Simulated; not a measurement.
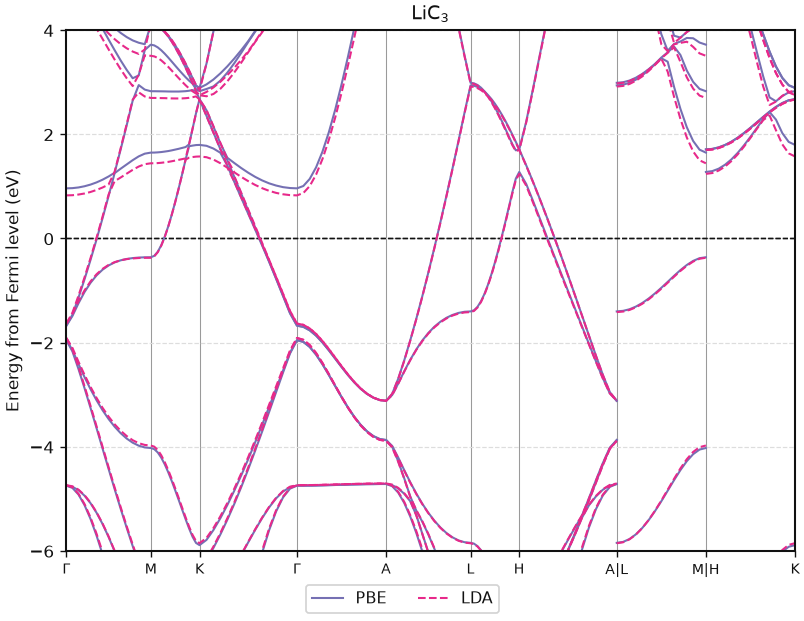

Band structures of LiC3, space group P6/mmm, 8 atoms in the cell, by two methods on the same cell. Each is counted from its own Fermi level.

Q: How do the methods compare?

A: Both give a metal. The 3 bands that come within 1 eV of the Fermi level differ by 0.05 eV on average and by 0.25 eV at most (between Γ and A).

Settings. PBE: DFT PBE, scalar-relativistic, plane waves, PAW, no spin polarisation, 12×12×10 k mesh, 420 eV cutoff, Gaussian smearing of 0.1 eV. LDA: DFT LDA, scalar-relativistic, plane waves, PAW, no spin polarisation, 12×12×10 k mesh, 420 eV cutoff.

The structure is an invented one, so it need not be a known or stable phase.

Wall-clock times with 8 atoms in the input: LDA single point, 68 s; PBE single point, 69 s. They ran on one thread of Arm Neoverse V2. Each time covers all that its run computed. The hosts were shared, and the program was a development build.
